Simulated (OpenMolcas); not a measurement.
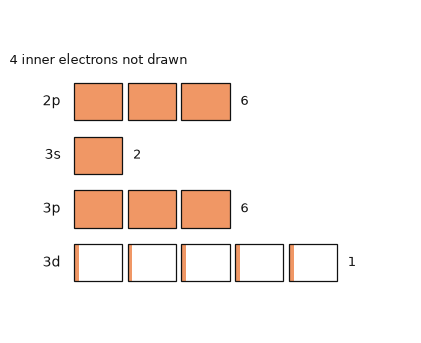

*The outer shells of the leading configuration of the lowest level: a box for each of the 2l + 1 orbitals, shaded by the share of the shell that is filled, with the electron count at the right.*

## Multiconfigurational calculation, with input and output: V⁴⁺ complex

- system: V⁴⁺ with 6 ligands (OH; octahedron, 1.85 Å), neutralised by 6 outer point charges of +0.33 e, whose field is part of the energies.
- method: state-averaged CASSCF, active space 1 electron in the shell 3d, basis ANO-RCC-VDZP on the metal and ANO-RCC-VDZP on the ligands, DKH2 scalar Hamiltonian, spin-orbit coupling by RASSI with atomic mean-field integrals (OpenMolcas)

## Input
```
&GATEWAY
Coord
13

V 0.0 0.0 0.0
O 1.850000 0.000000 0.000000
H 2.259940 0.879119 0.000000
O 0.000000 1.850000 0.000000
H 0.000000 2.259940 0.879119
O -1.850000 0.000000 0.000000
H -2.259940 -0.879119 0.000000
O 0.000000 -1.850000 0.000000
H 0.000000 -2.259940 -0.879119
O 0.000000 0.000000 1.850000
H 0.879119 0.000000 2.259940
O 0.000000 0.000000 -1.850000
H -0.879119 0.000000 -2.259940
Basis=V.ANO-RCC-VDZP,H.ANO-RCC-VDZP,O.ANO-RCC-VDZP
Group=XYZ
NoMove
AngMom=0.0 0.0 0.0
AMFI
RICD
XField
3 Angstrom 0
5.250000 0.000000 0.000000 0.333333
0.000000 5.250000 0.000000 0.333333
0.000000 0.000000 5.250000 0.333333
&SEWARD
&RASSCF
FileOrb=start.orb
Symmetry=1
Spin=2
nActEl=1 0 0
Inactive=18 21
Ras2=5 0
CIRoot=5 5 1
SDav=5
CIMx=300
Iter=150 100
PrWF=0.3
OrbListing=Nothing
MaxOrb=0
LevShft=1.0
>>> COPY $Project.JobIph JOB001
&RASSI
NrOfJobIphs=1 5
1 2 3 4 5
IphNames
JOB001
EJob
SpinOrbit
DIPRint=1.0
SOCoupling=1000.0
Subsets=2
Property=9
'ANGMOM' 1 'ANGMOM' 2 'ANGMOM' 3 'MLTPL  1' 1 'MLTPL  1' 2 'MLTPL  1' 3
'AMFI' 1 'AMFI' 2 'AMFI' 3
SOProperty=3
'ANGMOM' 1 'ANGMOM' 2 'ANGMOM' 3
```

The file start.orb holds starting orbitals from an earlier step. A driver script formed the levels outside the program, from RASSI's spin-orbit matrix and the active-space energies, averaged over the components of each term or state.

Hardware: 1 thread of Arm Neoverse V2, 24 GiB of memory available, shared host.

Run as:
```bash
OMP_NUM_THREADS=1 MOLCAS_MEM=2457 MOLCAS_PROJECT=a pymolcas a.inp > a.log  # once for each step of the input, in one work folder
```

## Log (extracts)
```
--- SEWARD ---
Basis set label: V.ANO-RCC...5S4P2D1F.

      Electronic valence basis set:
      ------------------
      Associated Effective Charge  23.000000 au
      Associated Actual Charge     23.000000 au
      Nuclear Model: Point charge

      Shell  nPrim  nBasis  Cartesian Spherical Contaminant
         s      21       5        X
         p      15       4        X
         d      10       2                 X
         f       6       1                 X
                  Relativistic Douglas-Kroll-Hess integrals:
                    - DKH order of Hamiltonian: 2
                    - DKH order of Properties : 0
                  Atomic mean-field integrals
--- RASSCF ---
Wave function specifications:
      -----------------------------

      Number of closed shell electrons          78
      Number of electrons in active shells       1
      Max number of holes in RAS1 space          0
      Max nr of electrons in RAS3 space          0
      Number of inactive orbitals               39
      Number of active orbitals                  5
      Number of secondary orbitals             104
      Spin quantum number                      0.5
      State symmetry                             1
Orbital specifications:
      -----------------------

      Symmetry species                           1   2
                                                ag  au
      Frozen orbitals                            0   0
      Inactive orbitals                         18  21
      Active orbitals                            5   0
      RAS1 orbitals                              0   0
      RAS2 orbitals                              5   0
      RAS3 orbitals                              0   0
      Secondary orbitals                        49  55
      Deleted orbitals                           0   0
      Number of basis functions                 72  76
      Number of CSFs                             5
      Number of root(s) required                 5
      Iter CI   SX   CI       RASSCF       Energy    max ROT     max BLB   max BLB  Level Ln srch  Step   QN
          iter iter root      energy       change     param      element    value   shift minimum  type update
 Nr of preliminary CI iterations:   1
      Total energies have been shifted. Add                -1000.00 au
        1   1   11    0  -400.78029135    0.00E+00  -1.44E-01*   5  33 2 -4.26E-01*  0.96   0.00    SX    NO
        2   1   12    0  -401.39022167   -6.10E-01* -7.08E-02   14  23 1  1.70E-01*  0.69   0.00    SX    NO
        3   1   12    0  -401.56457055   -1.74E-01* -2.88E-02   14  23 1  7.96E-02*  0.81   0.00    SX    NO
        4   1   11    0  -401.60652196   -4.20E-02*  1.58E-02   18  21 1  4.34E-02*  0.84   0.00    SX    NO
        5   1   11    0  -401.62016834   -1.36E-02*  1.90E-02   18  21 1  2.49E-02*  0.86   2.39    LS   YES
        6   1   11    0  -401.62712989   -6.96E-03* -6.88E-03   10  30 1  8.59E-03*  0.88   1.16    QN   YES
        7   1   10    0  -401.62796788   -8.38E-04* -4.64E-03   18  33 1 -4.49E-03*  0.87   1.70    LS   YES
        8   1   10    0  -401.62813697   -1.69E-04*  1.37E-03    4  32 2 -7.67E-03*  0.87   1.03    QN   YES
        9   1   10    0  -401.62836479   -2.28E-04*  1.21E-03   15  21 1 -2.05E-03*  0.87   1.90    LS   YES
       10   1    9    0  -401.62843042   -6.56E-05*  1.25E-03    6  34 2  4.27E-03*  0.87   1.01    QN   YES
       11   1    9    0  -401.62848093   -5.05E-05*  1.25E-03    6  34 2  1.45E-03*  0.87   2.01    LS   YES
       12   1    9    0  -401.62849797   -1.70E-05* -6.61E-04    1  32 2  1.67E-03*  0.87   1.01    QN   YES
       13   1    8    0  -401.62850840   -1.04E-05*  3.75E-04   13  24 1 -4.86E-04*  0.87   1.51    QN   YES
       14   1    8    0  -401.62851189   -3.49E-06* -2.00E-04    2  33 2 -2.45E-04*  0.87   1.32    QN   YES
       15   1    7    0  -401.62851263   -7.40E-07* -1.17E-04    2  33 2 -1.33E-04*  0.87   1.43    QN   YES
       16   1    7    0  -401.62851283   -2.06E-07* -6.85E-05   16  24 1  5.94E-05   0.87   1.35    QN   YES
       17   1    6    0  -401.62851288   -4.68E-08* -3.81E-05   16  30 1  3.81E-05   0.87   1.41    QN   YES
       18   1    6    0  -401.62851289   -1.28E-08*  1.80E-05   16  30 1  2.11E-05   0.87   1.39    QN   YES
       19   1    5    0  -401.62851290   -3.64E-09   1.15E-05   16  24 1  1.06E-05   0.87   1.46    QN   YES
      Convergence after 19 iterations
       20   1    5    0  -401.62851290   -1.25E-09   1.15E-05   16  35 2  6.37E-06   0.87   1.46    QN   YES
      Natural orbitals and occupation numbers for root  1
      sym 1:   0.000000  -0.000000   1.000000  -0.000000  -0.000000
      Natural orbitals and occupation numbers for root  2
      sym 1:   0.000000   1.000000   0.000000  -0.000000  -0.000000
      Natural orbitals and occupation numbers for root  3
      sym 1:   1.000000  -0.000000   0.000000  -0.000000  -0.000000
::    RASSCF root number  1 Total energy:  -1401.67638327
::    RASSCF root number  2 Total energy:  -1401.67638327
::    RASSCF root number  3 Total energy:  -1401.67480756
::    RASSCF root number  4 Total energy:  -1401.55749520
::    RASSCF root number  5 Total energy:  -1401.55749520
--- RASSI ---
SPIN-FREE ENERGIES:
  (Shifted by EMIN (a.u.) =      -1401.6763832685)

 SF State       Relative EMIN(au)   Rel lowest level(eV)    D:o, cm**(-1)

     1             0.0000000000        0.0000000000              0.0000
     2             0.0000000000        0.0000000000              0.0000
     3             0.0015757079        0.0428771969            345.8279
     4             0.1188880706        3.2351092097          26092.9155
     5             0.1188880706        3.2351092097          26092.9155
     Dipole printing threshold changed to   1.00000000E+00
Eigenvalues of complex Hamiltonian:
   -----------------------------------
  (Shifted by EMIN (a.u.) =      -1401.6763832685)

 SO State       Relative EMIN(au)   Rel lowest level(eV)    D:o, cm**(-1)

     1            -0.0005307220        0.0000000000              0.0000
     2            -0.0005307220        0.0000000000              0.0000
     3             0.0002128840        0.0202345499            163.2027
     4             0.0002128840        0.0202345499            163.2027
     5             0.0018720062        0.0653815656            527.3379
     6             0.0018720062        0.0653815656            527.3379
     7             0.1188548991        3.2486482497          26202.1152
     8             0.1188548991        3.2486482497          26202.1152
     9             0.1189427819        3.2510396624          26221.4032
    10             0.1189427819        3.2510396624          26221.4032
Weights of the five most important spin-orbit-free states for each spin-orbit state.

 SO State  Total energy (au)           Spin-free states, spin, and weights
 -------------------------------------------------------------------------------------------------------
    1        -0.000531       1 0.5  0.5000    2 0.5  0.5000    4 0.5  0.0000    5 0.5  0.0000    3 0.5  0.0000
    2        -0.000531       2 0.5  0.5000    1 0.5  0.5000    4 0.5  0.0000    5 0.5  0.0000    3 0.5  0.0000
    3         0.000213       2 0.5  0.4084    1 0.5  0.4084    3 0.5  0.1831    5 0.5  0.0000    4 0.5  0.0000
    4         0.000213       2 0.5  0.4084    1 0.5  0.4084    3 0.5  0.1831    5 0.5  0.0000    4 0.5  0.0000
    5         0.001872       3 0.5  0.8168    1 0.5  0.0916    2 0.5  0.0916    5 0.5  0.0000    4 0.5  0.0000
    6         0.001872       3 0.5  0.8168    1 0.5  0.0916    2 0.5  0.0916    5 0.5  0.0000    4 0.5  0.0000
    7         0.118855       4 0.5  0.5000    5 0.5  0.5000    3 0.5  0.0001    2 0.5  0.0000    1 0.5  0.0000
    8         0.118855       4 0.5  0.5000    5 0.5  0.5000    3 0.5  0.0001    2 0.5  0.0000    1 0.5  0.0000
    9         0.118943       5 0.5  0.5000    4 0.5  0.5000    2 0.5  0.0000    1 0.5  0.0000    3 0.5  0.0000
   10         0.118943       5 0.5  0.5000    4 0.5  0.5000    1 0.5  0.0000    2 0.5  0.0000    3 0.5  0.0000
 -------------------------------------------------------------------------------------------------------
```

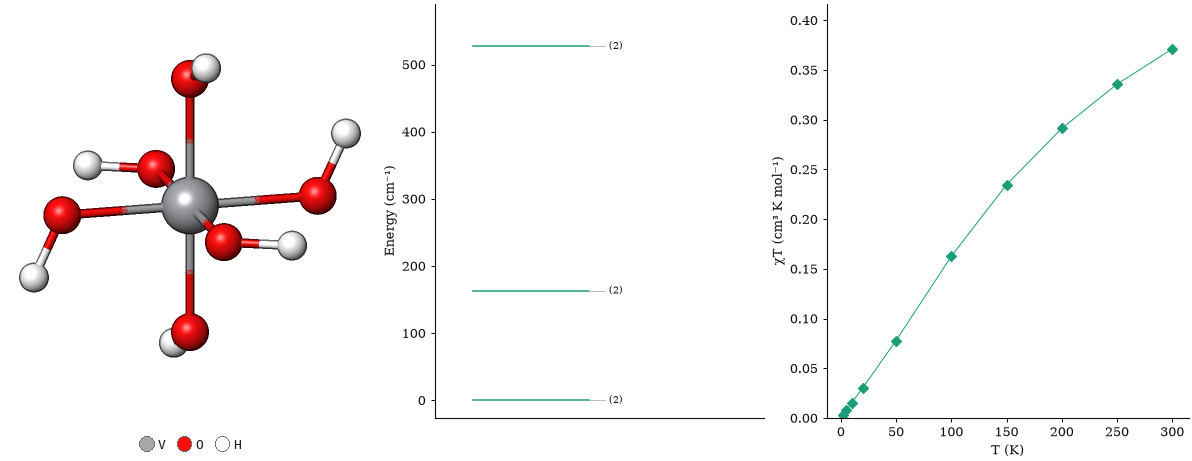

*V⁴⁺ (3d) with 6 ligands, OH⁻, at 1.85 Å (arrangement: octahedron, Ci), neutralised by outer point charges of +0.33 e, and its levels and susceptibility. Labels give the representation in O, Td, D4 or D3 as the site allows (double group for half-integer spin) where it could be assigned and, in brackets, the degeneracy; spin-free states, where drawn, share the zero of the spin-orbit levels. Powder susceptibility by Van Vleck's formula.*

The ground level is a Kramers doublet, 100 % from states of spin multiplicity 2. Its principal g values are all close to zero. The next level lies at 163 cm⁻¹. χT is close to 0 cm³ K mol⁻¹ at 2 K and 0.371 at 300 K, an effective moment of 1.72 μB. The active orbitals hold 77 to 92 % metal character (Löwdin), and the Mulliken charge of the metal is +2.14.

## Summary

- outcome: converged
- energy of the lowest spin-free term: −1401.67638 hartree
- energy of the lowest spin-orbit level: −1401.67691 hartree
- largest spread among components of a term: 0.0 cm⁻¹
- wall time: 9.2 s
- peak memory: 0.18 GiB

## Notes

Limits: orbital doublet at a regular site, Jahn-Teller distortion not allowed for; covalent bonds, ligand orbitals missing from the active space; distances are set from ionic radii, not optimised.
